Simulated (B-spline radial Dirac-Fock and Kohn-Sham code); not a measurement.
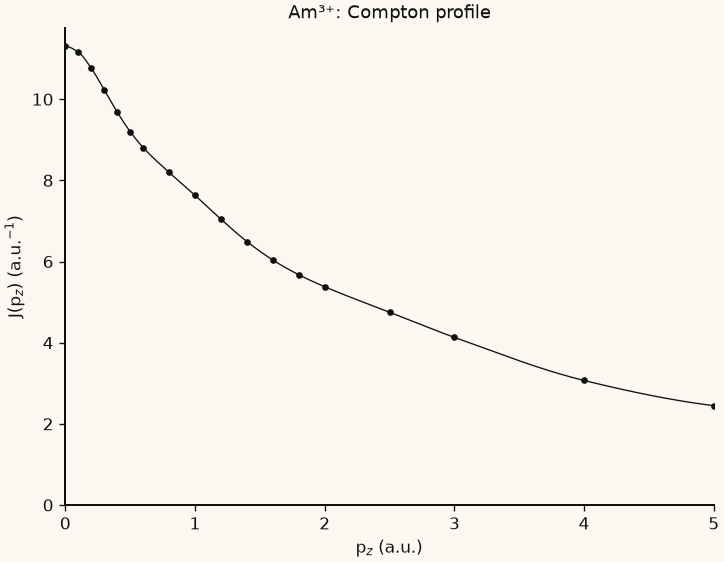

Figure. The total Compton profile J(pz). Species: Am³⁺ in the configuration [Rn] 5f4 7s2, which is not the ground configuration. The calculation used the impulse approximation on the Dirac–Fock momentum density (average of configuration) (a radial B-spline solver).

J(0) = 11.3 a.u.⁻¹; the profile falls to half at pz ≈ 1.8 a.u. and is 5.38 at 2 a.u. and 3.07 at 4 a.u. Its area over all pz is the number of electrons, 92.
